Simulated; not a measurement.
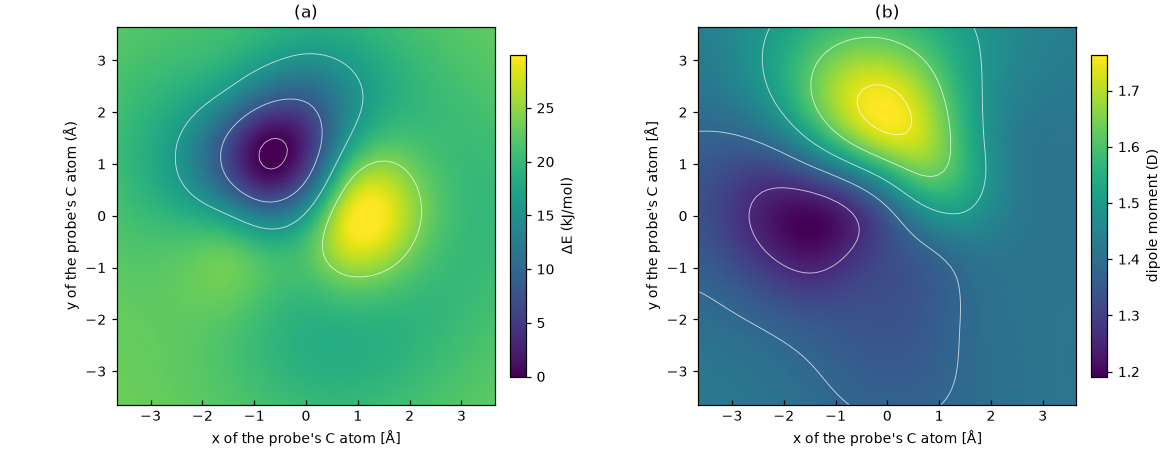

C₂H₃AlO (SMILES C1=[CH][AlH][O]1) with the probe CO. The probe is moved over a plane parallel to the molecule's main plane, 3.10 Å above it. Coordinates scanned: (1) x of the probe's C atom; (2) y of the probe's C atom. Nothing is relaxed (molecule and probe rigid, the probe upright with C nearest the plane). The grid has 11 × 11 points. Energies are in kJ/mol, from the lowest grid point. Method: RKS PBE-D4/def2-SVPD.

Panel (a) is the energy; panel (b) is the computed dipole moment, in D.

In the figure: a smooth colour map with a few white contour lines. Between grid points the surface is interpolated.

How does the dipole moment vary over the map, and what is it at the lowest grid point?

Leaving out the highest fifth of the energies, it runs from 1.20 D at x of the probe's C atom = −1.46 Å, y of the probe's C atom = 0.00 Å to 1.76 D at x of the probe's C atom = 0.00 Å, y of the probe's C atom = 2.19 Å. At the lowest grid point, x of the probe's C atom = −0.73 Å, y of the probe's C atom = 1.46 Å, it is 1.63 D.

Timing: the run behind this (9 atoms in its input) took 14 min on one thread of Arm Neoverse V1. The command was `dft run input.yaml --threads 1 --pin off --max-ram 2560MiB --backend cpu --events-out ev --progress --plain --runs-dir out`. The host was shared with other jobs. The program was a development build.
